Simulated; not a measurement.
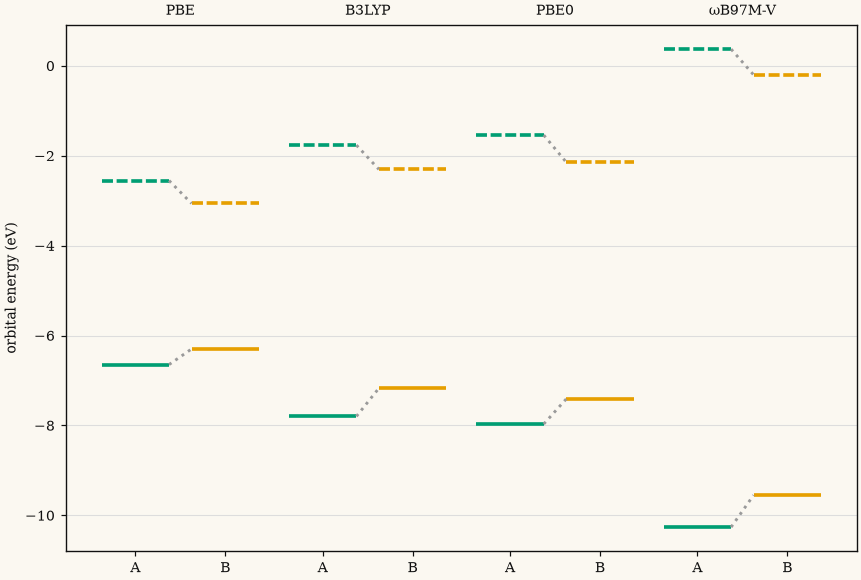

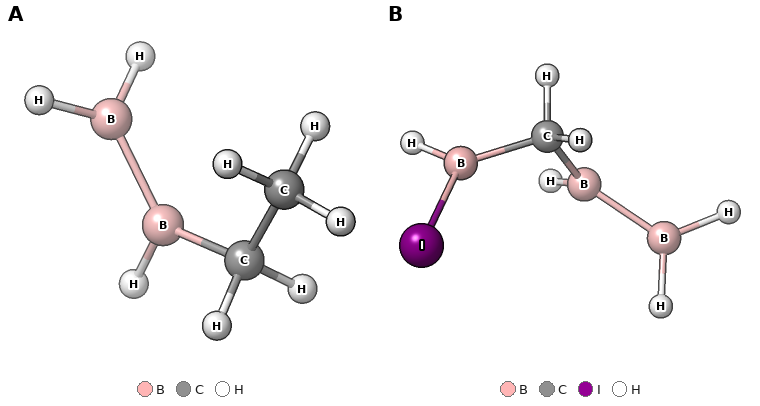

One change: A, C₂H₈B₂ (SMILES BBCC), becomes B, CH₆B₃I (SMILES BBCBI). CH₃ on C is replaced by BHI (bound through B). HOMO (solid) and LUMO (dashed) computed in def2-TZVPP at PBE0-D4/def2-TZVP geometries, both minima by their frequencies, gas phase. Empty levels above zero depend strongly on the basis.

What does the change do to HOMO and LUMO?

Answer. PBE: the HOMO rises by 0.35 eV, the LUMO falls by 0.51 eV, and the separation goes from 4.09 to 3.24 eV. B3LYP: the HOMO rises by 0.63 eV, the LUMO falls by 0.54 eV, and the separation goes from 6.03 to 4.87 eV. PBE0: the HOMO rises by 0.56 eV, the LUMO falls by 0.60 eV, and the separation goes from 6.43 to 5.27 eV. ωB97M-V: the HOMO rises by 0.71 eV, the LUMO falls by 0.57 eV, and the separation goes from 10.63 to 9.35 eV.

Do the functionals agree on the effect?

Answer. They agree on the direction for both levels; the HOMO shift lies between 0.35 and 0.71 eV and the LUMO shift between −0.60 and −0.51 eV, while the separations themselves differ by up to 6.5 eV between functionals.

Known limits of this run: core potentials past krypton; spin-orbit coupling is left out, and with I it can shift these values; one conformer of each flexible molecule.
